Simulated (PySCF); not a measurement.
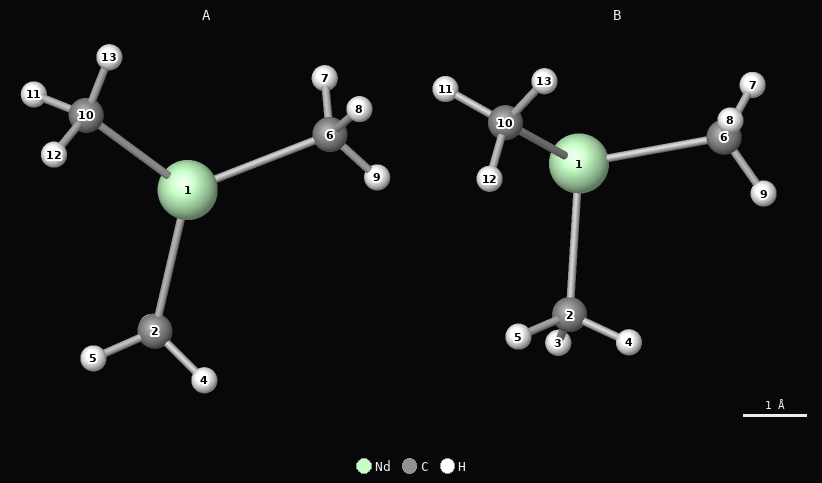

Two geometries of C₃H₉Nd, drawn at one scale. One is the start of a relaxation, the other its converged end. Style: ball-and-stick. Shown at a tilt.

These are results of RKS PBE, Nd lcecp-1-SVP with ECP49, C def2-SVP, H def2-SVP; non-relativistic Hamiltonian with scalar-relativistic core potentials; density fitting in PySCF 2.14.0, not measurements. Set-up: symmetry kept (C3).

Q: Which one is relaxed?

A: Structure B is the relaxed one. The start is a saddle point found before, displaced along its imaginary mode. The energy falls by 27.6 kJ/mol in 22 geometry steps. Largest force component: 0.42 eV/Å at the start, 0.0028 eV/Å at the end. The largest move after the best rigid fit is that of Nd1, 0.97 Å. Largest moves by element: Nd 0.97 Å, H 0.67 Å, C 0.27 Å. Some distances before and after: Nd1–C10 2.455 → 2.421 Å, C10–H11 1.138 → 1.116 Å, C10–H12 1.133 → 1.115 Å, C10–H13 1.125 → 1.114 Å. Bond angles that change, for instance: C2–Nd1–C6 119.7° → 103.3°, Nd1–C10–H11 106.3° → 113.9°, Nd1–C10–H12 115.4° → 110.4°.

The PySCF run behind this (13 atoms in its input) took 1.9 min (wall time) on 2 threads of Arm Neoverse V2. The host was shared with other jobs.
